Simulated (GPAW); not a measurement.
Spin states calculation, with input and output: BSiH2F2 (part 1 of 3)

BSiH2F2, multiplicity 2, SMILES FB(F)[SiH2], computed with RPBE/dzp, UKS, scalar-relativistic datasets (GPAW 26.7.0).

The geometry comes from this level: GFN2-xTB.

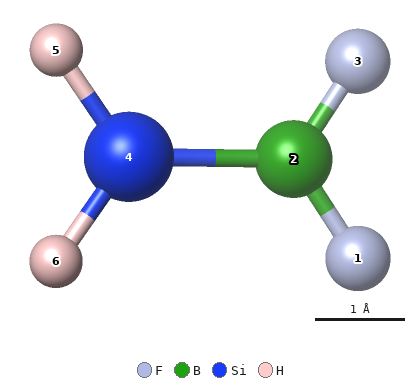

**Figure 1.** The structure as given in the input (ball-and-stick view, seen at a tilt; atoms are numbered from 1 in the order of the input).

Input file (calc.py):
```python
from ase.io import read
from gpaw import GPAW

# Structure
system = read("BF2H2Si.xyz")
system.center(vacuum=4.5)

energies = {}
for name, charge, unpaired in [("doublet", 0, 1), ("quartet", 0, 3)]:
    system.set_initial_magnetic_moments([unpaired / len(system)] * len(system))
    calc = GPAW(mode="lcao",
                maxiter=120,
                symmetry="off",
                h=0.2,
                basis="dzp",
                occupations={"name": "fermi-dirac", "width": 0.0, "fixmagmom": unpaired > 0},
                charge=charge,
                xc="RPBE",
                txt="-")
    system.calc = calc
    energies[name] = system.get_potential_energy()
    print(f'{name:10} {energies[name]:12.5f} eV')

lowest = min(energies, key=energies.get)
for name, e in energies.items():
    print(f'{name:10} {e - energies[lowest]:8.3f} eV above the lowest')
```

File BF2H2Si.xyz:
```
6

F      1.138830    -0.662010     1.575080
B      0.528980    -0.732460     0.385910
F      0.712660    -1.911280    -0.220160
Si    -0.490810     0.686850    -0.361790
H     -1.171950     0.637840    -1.650550
H     -0.717730     1.981070     0.271500
```

Hardware: 1 thread of Intel Xeon (Granite Rapids), 64 GiB of memory available, shared host.

Launch command:
```bash
python3 -u calc.py | tee calc.out
```

Output:
```
__  _  _
 | _ |_)|_||  |
 |__||  | ||/\| - 26.7.0

units:  Angstrom and eV
cores:  1
OpenMP: False

Versions:
  Python: 3.12.14
  ASE:    3.29.0
  Numpy:  2.5.5
  Scipy:  1.18.1
  Libxc:  7.0.0

        _gpaw.cpython-312-x86_64-linux-gnu.so

Input parameters:
  mode=LCAO(),
  basis={'default': 'dzp'},
  charge=0.0,
  h=0.2,
  maxiter=120,
  occupations=Occupations(name='fermi-dirac', width=0.0, fixmagmom=True),
  symmetry=Symmetry(point_group=False, time_reversal=False),
  xc=XC(name='RPBE')
         .---------------------------.
        /|                           |
       / |                           |
      /  |                           |
     /   |                           |
    /    |                           |
   /     |                           |
  /      |                           |
 *       |                           |
 |       |                           |
 |       |        H  F               |
 |       |        SiB                |
 |       |                           |
 |       |       H  F                |
 |       |                           |
 |       .---------------------------.
 |      /                           /
 |     /                           /
 |    /                           /
 |   /                           /
 |  /                           /
 | /                           /
 |/                           /
 *---------------------------*

Atoms  # Å, Bohr magnetons
|   | symbol |        x |        y |        z |    initial magnetic moments |
|---|--------|----------|----------|----------|-----------------------------|
| 0 |      F | 6.810780 | 5.749270 | 7.725630 | ( 0.0000,  0.0000,  0.1667) |
| 1 |      B | 6.200930 | 5.678820 | 6.536460 | ( 0.0000,  0.0000,  0.1667) |
| 2 |      F | 6.384610 | 4.500000 | 5.930390 | ( 0.0000,  0.0000,  0.1667) |
| 3 |     Si | 5.181140 | 7.098130 | 5.788760 | ( 0.0000,  0.0000,  0.1667) |
| 4 |      H | 4.500000 | 7.049120 | 4.500000 | ( 0.0000,  0.0000,  0.1667) |
| 5 |      H | 4.954220 | 8.392350 | 6.422050 | ( 0.0000,  0.0000,  0.1667) |

Unit cell  # Å
| periodic |         x |         y |         z |   lengths |    angles |
|----------|-----------|-----------|-----------|-----------|-----------|
|       no | 11.310780 |  0.000000 |  0.000000 | 11.310780 | 90.000000 |
|       no |  0.000000 | 12.892350 |  0.000000 | 12.892350 | 90.000000 |
|       no |  0.000000 |  0.000000 | 12.225630 | 12.225630 | 90.000000 |

Number of symmetries: 1
Symmetry operations  # r_c * U_cc + t_c -> r_c
|   | kind |            matrix            |
|---|------|------------------------------|
| 0 |  E   |  1, 0, 0,  0, 1, 0,  0, 0, 1 |

BZ-sampling:
  Number of BZ points: 1
  Number of IBZ points: 1

  Monkhorst-Pack size: [1, 1, 1]
  Monkhorst-Pack shift: [0, 0, 0]

K-points  # in reciprocal-cell coordinates
|   |                                coordinates |     weight |
|---|--------------------------------------------|------------|
| 0 | (  0.00000000,   0.00000000,   0.00000000) | 1.00000000 |

basis functions: 62
Spin-components: 2 (collinear spins)
Bands:           18
Projectors:      26
Spin-degeneracy: 1
Datatype:        <class 'float'>

  Storage: CPU
  Wave functions: 17_856 bytes (17_856 per core)

Parallelization:
  kpt:    1
  domain: 1
  band:   1

Density:
  Valence electrons: 23.0
  Components: 2
  Grid points: [56 64 60]
  Charge: 0.0  # |e|

Potential:
  Grid points: [56 64 60]

species:
  F:
    name:    Fluorine
    Z:       9.0
    valence: 7
    core:    2
    charge:  0.0  # [|e|]
    file:    F.RPBE.gz
    compensation charges:
      type: gauss
      rc: 0.20  # [Å]
      lmax: 2
    cutoffs:
      filter: 1.14  # [Å]
      core: 0.74  # [Å]
    projectors
    | kind |    occ | energy [eV] | rcut [Å] |
    |------|--------|-------------|----------|
    |   2s |  2.000 |     -29.979 |    0.635 |
    |   2p |  5.000 |     -11.057 |    0.635 |
    |    s |        |      -2.768 |    0.635 |
    |    p |        |      16.154 |    0.635 |
    |    d |        |       0.000 |    0.635 |

    LCAO basis set for F:
      Name: dzp
      File: F.dzp.basis.gz
      Number of radial functions: 5
      Number of spherical harmonics: 13
        l=0, rc=3.8594 Bohr: 2s-sz confined orbital
        l=1, rc=4.8750 Bohr: 2p-sz confined orbital
        l=0, rc=2.0156 Bohr: 2s-dz split-valence wave
        l=1, rc=2.6094 Bohr: 2p-dz split-valence wave
        l=2, rc=4.8750 Bohr: d-type Gaussian polarization
      Number of RI-basis functions 0

  B:
    name:    Boron
    Z:       5.0
    valence: 3
    core:    2
    charge:  0.0  # [|e|]
    file:    B.RPBE.gz
    compensation charges:
      type: gauss
      rc: 0.20  # [Å]
      lmax: 2
    cutoffs:
      filter: 1.14  # [Å]
      core: 1.38  # [Å]
    projectors
    | kind |    occ | energy [eV] | rcut [Å] |
    |------|--------|-------------|----------|
    |   2s |  2.000 |      -9.489 |    0.635 |
    |   2p |  1.000 |      -3.587 |    0.635 |
    |    s |        |      17.723 |    0.635 |
    |    p |        |      23.625 |    0.635 |
    |    d |        |       0.000 |    0.635 |

    LCAO basis set for B:
      Name: dzp
      File: B.dzp.basis.gz
      Number of radial functions: 5
      Number of spherical harmonics: 13
        l=0, rc=6.6719 Bohr: 2s-sz confined orbital
        l=1, rc=8.2188 Bohr: 2p-sz confined orbital
        l=0, rc=3.7500 Bohr: 2s-dz split-valence wave
        l=1, rc=4.6094 Bohr: 2p-dz split-valence wave
        l=2, rc=8.2188 Bohr: d-type Gaussian polarization
      Number of RI-basis functions 0

  Si:
    name:    Silicon
    Z:       14.0
    valence: 4
    core:    10
    charge:  0.0  # [|e|]
    file:    Si.RPBE.gz
    compensation charges:
      type: gauss
      rc: 0.33  # [Å]
      lmax: 2
    cutoffs:
      filter: 1.86  # [Å]
      core: 2.06  # [Å]
    projectors
    | kind |    occ | energy [eV] | rcut [Å] |
    |------|--------|-------------|----------|
    |   3s |  2.000 |     -10.793 |    1.058 |
    |   3p |  2.000 |      -4.075 |    1.058 |
    |    s |        |      16.418 |    1.058 |
    |    p |        |      23.136 |    1.058 |
    |    d |        |       0.000 |    1.058 |

    LCAO basis set for Si:
      Name: dzp
      File: Si.dzp.basis.gz
      Number of radial functions: 5
      Number of spherical harmonics: 13
        l=0, rc=6.8594 Bohr: 3s-sz confined orbital
        l=1, rc=9.0625 Bohr: 3p-sz confined orbital
        l=0, rc=3.8906 Bohr: 3s-dz split-valence wave
        l=1, rc=5.2344 Bohr: 3p-dz split-valence wave
        l=2, rc=9.0625 Bohr: d-type Gaussian polarization
      Number of RI-basis functions 0

  H:
    name:    Hydrogen
    Z:       1.0
    valence: 1
    core:    0
    charge:  0.0  # [|e|]
    file:    H.RPBE.gz
    compensation charges:
      type: gauss
      rc: 0.15  # [Å]
      lmax: 2
    cutoffs:
      filter: 0.85  # [Å]
      core: 0.53  # [Å]
    projectors
    | kind |    occ | energy [eV] | rcut [Å] |
    |------|--------|-------------|----------|
    |   1s |  1.000 |      -6.572 |    0.476 |
    |    s |        |      20.639 |    0.476 |
    |    p |        |       0.000 |    0.476 |

    LCAO basis set for H:
      Name: dzp
      File: H.dzp.basis.gz
      Number of radial functions: 3
      Number of spherical harmonics: 5
        l=0, rc=6.4219 Bohr: 1s-sz confined orbital
        l=0, rc=3.6094 Bohr: 1s-dz split-valence wave
        l=1, rc=6.4219 Bohr: p-type Gaussian polarization
      Number of RI-basis functions 0

Reference energy: -14018.847486  # eV

eigensolver:
  <gpaw.new.lcao.eigensolver.LCAOEigensolver object at 0x7dcea89d46e0>
density mixing:
  MSR1-Mixer
  Pratt-step length: 0.05
  Maximum mixing coefficient: 0.75
  Old densities: 10
  SVD Regularization: 0.005
  Good broyden scale: 1.0
  Trust region scale: 1.0
  Backstep threshold: 4.0
  History deletion threshold: 6.0
  Fourier metric: weight=20.0, sigma=0.015

occupation numbers:
  Fixed magnetic moment: 1.000
  # Zero width

FastPoissonSolver using
    Stencil: 6*3+1=19 point O(h^6) finite-difference Laplacian
    FFT axes: []
    FST axes: [np.int64(0), np.int64(2), np.int64(1)]

xc functional:
  name: RPBE with 2 nearest neighbor stencil
interpolation: tri-quintic # 5. degree polynomial

         .---------------------------.
        /|                           |
       / |                           |
      /  |                           |
     /   |                           |
    /    |                           |
   /     |                           |
  /      |                           |
 *       |                           |
 |       |                           |
 |       |        H  F               |
 |       |        SiB                |
 |       |                           |
 |       |       H  F                |
 |       |                           |
 |       .---------------------------.
 |      /                           /
 |     /                           /
 |    /                           /
 |   /                           /
 |  /                           /
 | /                           /
 |/                           /
 *---------------------------*

Atoms  # Å, Bohr magnetons
|   | symbol |        x |        y |        z |    initial magnetic moments |
|---|--------|----------|----------|----------|-----------------------------|
| 0 |      F | 6.810780 | 5.749270 | 7.725630 | ( 0.0000,  0.0000,  0.1667) |
| 1 |      B | 6.200930 | 5.678820 | 6.536460 | ( 0.0000,  0.0000,  0.1667) |
| 2 |      F | 6.384610 | 4.500000 | 5.930390 | ( 0.0000,  0.0000,  0.1667) |
| 3 |     Si | 5.181140 | 7.098130 | 5.788760 | ( 0.0000,  0.0000,  0.1667) |
| 4 |      H | 4.500000 | 7.049120 | 4.500000 | ( 0.0000,  0.0000,  0.1667) |
| 5 |      H | 4.954220 | 8.392350 | 6.422050 | ( 0.0000,  0.0000,  0.1667) |

Unit cell  # Å
| periodic |         x |         y |         z |   lengths |    angles |
|----------|-----------|-----------|-----------|-----------|-----------|
|       no | 11.310780 |  0.000000 |  0.000000 | 11.310780 | 90.000000 |
|       no |  0.000000 | 12.892350 |  0.000000 | 12.892350 | 90.000000 |
|       no |  0.000000 |  0.000000 | 12.225630 | 12.225630 | 90.000000 |

Number of symmetries: 1
Symmetry operations  # r_c * U_cc + t_c -> r_c
|   | kind |            matrix            |
|---|------|------------------------------|
| 0 |  E   |  1, 0, 0,  0, 1, 0,  0, 0, 1 |

BZ-sampling:
  Number of BZ points: 1
  Number of IBZ points: 1

  Monkhorst-Pack size: [1, 1, 1]
  Monkhorst-Pack shift: [0, 0, 0]

K-points  # in reciprocal-cell coordinates
|   |                                coordinates |     weight |
|---|--------------------------------------------|------------|
| 0 | (  0.00000000,   0.00000000,   0.00000000) | 1.00000000 |

basis functions: 62
Spin-components: 2 (collinear spins)
Bands:           18
Projectors:      26
Spin-degeneracy: 1
Datatype:        <class 'float'>

  Storage: CPU
  Wave functions: 17_856 bytes (17_856 per core)

Parallelization:
  kpt:    1
  domain: 1
  band:   1

Density:
  Valence electrons: 23.0
  Components: 2
  Grid points: [56 64 60]
  Charge: 0.0  # |e|

Potential:
  Grid points: [56 64 60]

species:
  F:
    name:    Fluorine
    Z:       9.0
    valence: 7
    core:    2
    charge:  0.0  # [|e|]
    file:    F.RPBE.gz
    compensation charges:
      type: gauss
      rc: 0.20  # [Å]
      lmax: 2
    cutoffs:
      filter: 1.14  # [Å]
      core: 0.74  # [Å]
    projectors
    | kind |    occ | energy [eV] | rcut [Å] |
    |------|--------|-------------|----------|
    |   2s |  2.000 |     -29.979 |    0.635 |
    |   2p |  5.000 |     -11.057 |    0.635 |
    |    s |        |      -2.768 |    0.635 |
    |    p |        |      16.154 |    0.635 |
    |    d |        |       0.000 |    0.635 |

    LCAO basis set for F:
      Name: dzp
      File: F.dzp.basis.gz
      Number of radial functions: 5
      Number of spherical harmonics: 13
        l=0, rc=3.8594 Bohr: 2s-sz confined orbital
        l=1, rc=4.8750 Bohr: 2p-sz confined orbital
        l=0, rc=2.0156 Bohr: 2s-dz split-valence wave
        l=1, rc=2.6094 Bohr: 2p-dz split-valence wave
        l=2, rc=4.8750 Bohr: d-type Gaussian polarization
      Number of RI-basis functions 0

  B:
    name:    Boron
    Z:       5.0
    valence: 3
    core:    2
    charge:  0.0  # [|e|]
    file:    B.RPBE.gz
    compensation charges:
      type: gauss
      rc: 0.20  # [Å]
      lmax: 2
    cutoffs:
      filter: 1.14  # [Å]
      core: 1.38  # [Å]
    projectors
    | kind |    occ | energy [eV] | rcut [Å] |
    |------|--------|-------------|----------|
    |   2s |  2.000 |      -9.489 |    0.635 |
    |   2p |  1.000 |      -3.587 |    0.635 |
    |    s |        |      17.723 |    0.635 |
    |    p |        |      23.625 |    0.635 |
    |    d |        |       0.000 |    0.635 |

    LCAO basis set for B:
      Name: dzp
      File: B.dzp.basis.gz
      Number of radial functions: 5
      Number of spherical harmonics: 13
        l=0, rc=6.6719 Bohr: 2s-sz confined orbital
        l=1, rc=8.2188 Bohr: 2p-sz confined orbital
        l=0, rc=3.7500 Bohr: 2s-dz split-valence wave
        l=1, rc=4.6094 Bohr: 2p-dz split-valence wave
        l=2, rc=8.2188 Bohr: d-type Gaussian polarization
      Number of RI-basis functions 0

  Si:
    name:    Silicon
    Z:       14.0
    valence: 4
    core:    10
    charge:  0.0  # [|e|]
    file:    Si.RPBE.gz
    compensation charges:
      type: gauss
      rc: 0.33  # [Å]
      lmax: 2
    cutoffs:
      filter: 1.86  # [Å]
      core: 2.06  # [Å]
    projectors
    | kind |    occ | energy [eV] | rcut [Å] |
    |------|--------|-------------|----------|
    |   3s |  2.000 |     -10.793 |    1.058 |
    |   3p |  2.000 |      -4.075 |    1.058 |
    |    s |        |      16.418 |    1.058 |
    |    p |        |      23.136 |    1.058 |
    |    d |        |       0.000 |    1.058 |

    LCAO basis set for Si:
      Name: dzp
      File: Si.dzp.basis.gz
      Number of radial functions: 5
      Number of spherical harmonics: 13
        l=0, rc=6.8594 Bohr: 3s-sz confined orbital
        l=1, rc=9.0625 Bohr: 3p-sz confined orbital
        l=0, rc=3.8906 Bohr: 3s-dz split-valence wave
        l=1, rc=5.2344 Bohr: 3p-dz split-valence wave
        l=2, rc=9.0625 Bohr: d-type Gaussian polarization
      Number of RI-basis functions 0

  H:
    name:    Hydrogen
    Z:       1.0
    valence: 1
    core:    0
    charge:  0.0  # [|e|]
    file:    H.RPBE.gz
    compensation charges:
      type: gauss
      rc: 0.15  # [Å]
      lmax: 2
    cutoffs:
      filter: 0.85  # [Å]
      core: 0.53  # [Å]
    projectors
    | kind |    occ | energy [eV] | rcut [Å] |
    |------|--------|-------------|----------|
    |   1s |  1.000 |      -6.572 |    0.476 |
    |    s |        |      20.639 |    0.476 |
    |    p |        |       0.000 |    0.476 |

    LCAO basis set for H:
      Name: dzp
      File: H.dzp.basis.gz
      Number of radial functions: 3
      Number of spherical harmonics: 5
        l=0, rc=6.4219 Bohr: 1s-sz confined orbital
        l=0, rc=3.6094 Bohr: 1s-dz split-valence wave
        l=1, rc=6.4219 Bohr: p-type Gaussian polarization
      Number of RI-basis functions 0

Reference energy: -14018.847486  # eV

eigensolver:
  <gpaw.new.lcao.eigensolver.LCAOEigensolver object at 0x7dce9cbc4e30>
density mixing:
  MSR1-Mixer
  Pratt-step length: 0.05
  Maximum mixing coefficient: 0.75
  Old densities: 10
  SVD Regularization: 0.005
  Good broyden scale: 1.0
  Trust region scale: 1.0
  Backstep threshold: 4.0
  History deletion threshold: 6.0
  Fourier metric: weight=20.0, sigma=0.015

occupation numbers:
  Fixed magnetic moment: 1.000
  # Zero width

FastPoissonSolver using
    Stencil: 6*3+1=19 point O(h^6) finite-difference Laplacian
    FFT axes: []
    FST axes: [np.int64(0), np.int64(2), np.int64(1)]

xc functional:
  name: RPBE with 2 nearest neighbor stencil
interpolation: tri-quintic # 5. degree polynomial

Initialization done in: 3.824 s

convergence criteria:
- Maximum [total energy] change in last 3 cyles: 0.0005 eV / valence electron
- Maximum integral of absolute [dens]ity change: 0.0001 electrons / valence electron
- Maximum integral of absolute [eigenst]ate change: 4e-08 eV^2 / valence electron
maximum number of iterations: 120

SCF iterations
|iter     |     time |      energy | eigst |  dens |  magmom |
|---------|----------|-------------|-------|-------|---------|
|iter:   1| 00:00:04 |  -25.395653 |      c|       |  +0.9997|
|iter:   2| 00:00:05 |  -25.278674 |      c| -0.76 |  +0.9997|
|iter:   3| 00:00:06 |  -24.911758 |      c| -0.79 |  +0.9999|
|iter:   4| 00:00:07 |  -24.958208 |      c| -1.32 |  +1.0000|
|iter:   5| 00:00:07 |  -24.964058 |      c| -1.81 |  +1.0000|
|iter:   6| 00:00:08 |  -24.966505c|      c| -2.19 |  +1.0000|
|iter:   7| 00:00:09 |  -24.966784c|      c| -2.73 |  +1.0000|
|iter:   8| 00:00:10 |  -24.966833c|      c| -3.12 |  +1.0000|
|iter:   9| 00:00:11 |  -24.966839c|      c| -3.59 |  +1.0000|
|iter:  10| 00:00:11 |  -24.966840c|      c| -4.18c|  +1.0000|

Converged in 10 steps
SCF loop duration: 7.527 s (0.753 s/step)
Energy contributions relative to reference atoms: (reference = -14018.847486)
```

Time and hardware: the GPAW run behind this (6 atoms in its input) took 23 s of wall time on one thread of Intel Xeon 6975P-C (Granite Rapids). The machine was shared, so the time is rough.
